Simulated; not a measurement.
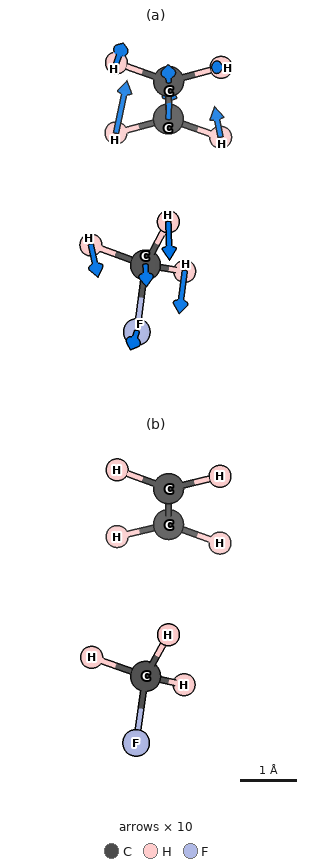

The structure of C3H7F before (top) and after (bottom) a relaxation, at one scale. The blue arrows give the displacements, 10 times their true length.

The picture is a ball-and-stick view, seen from a free direction.

These are results of an electronic-structure code, RKS PBE0-D4/def2-TZVP, not measurements. Set-up: force threshold 0.005 eV/Å; at most 200 steps.

> Describe what moved and what it gained.

An H atom moves most after the best rigid fit: 0.10 Å. Largest moves by element: H 0.10 Å, C 0.07 Å, F 0.05 Å. Near-neighbour distances that change, for instance: C–H 1.113 → 1.092 Å, C–C 1.342 → 1.323 Å. The energy falls by 5.86 kJ/mol in 7 geometry steps. Largest force component: 0.79 eV/Å at the start, 0.0027 eV/Å at the end. The run took 10 s on 4 threads of Intel Xeon Platinum 8488C, with other jobs on the host.

Limits of the set-up: the start holds two separate molecules, 3.1 Å apart at their closest, whose relative position is a soft coordinate.
